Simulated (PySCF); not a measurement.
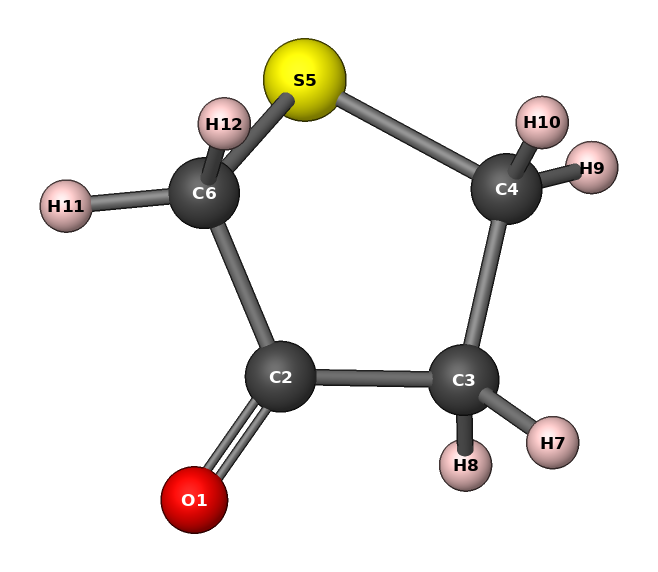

The questions are on isotropic NMR shieldings of the H atoms. Geometry: a frame of a GFN2-xTB molecular-dynamics simulation, not a minimum. Method: GIAO PBE0/pcSseg-1 NMR shielding, non-relativistic, gas phase (PySCF 2.14.0).

List the isotropic NMR shieldings of the H atoms.

| atom | σ (ppm) |
| --- | --- |
| H7 | 28.22 |
| H8 | 29.10 |
| H9 | 29.22 |
| H10 | 28.38 |
| H11 | 28.39 |
| H12 | 25.22 |

The PBE0/pcSseg-1 NMR shielding run behind this (12 atoms in its input) took 34 s of wall time on one thread (processor not recorded).
